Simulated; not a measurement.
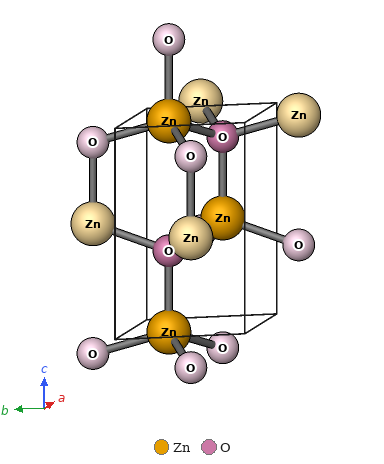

Ball-and-stick representation of a periodic structure, projected from a general direction. The wireframe shows the conventional unit cell. Atoms just outside the outline that bond to atoms inside are added, in fainter colours.

ZnO, space group P6_3mc (No. 186), a = 3.24 Å, b = 3.24 Å, c = 5.11 Å, α = 90.00°, β = 90.00°, γ = 120.00°.

All computed values are from DFT, r2SCAN, plane waves, PAW. Settings: a kinetic-energy cutoff of 500 eV, Brillouin-zone sampling on a 9×9×4 mesh, no spin polarisation.

### What does the calculation say: metal or gapped?

A semiconductor at this level, with a gap of 1.29 eV, direct.

### What is the electronic dielectric constant?

ε∞ averages 4.3.

Source of the structure: a structure type filled with these elements by a generator (whether the compound takes this form wasn't checked). The cell was then strained or its atoms displaced on purpose. The program was used for an electronic-structure calculation on it.

The run behind this (4 atoms in its input) needed 1.8 min of wall time on 2 threads of AMD EPYC 7R13 (Zen 3), with a peak memory of 1.4 GiB. The host was shared, and the program was a development build.
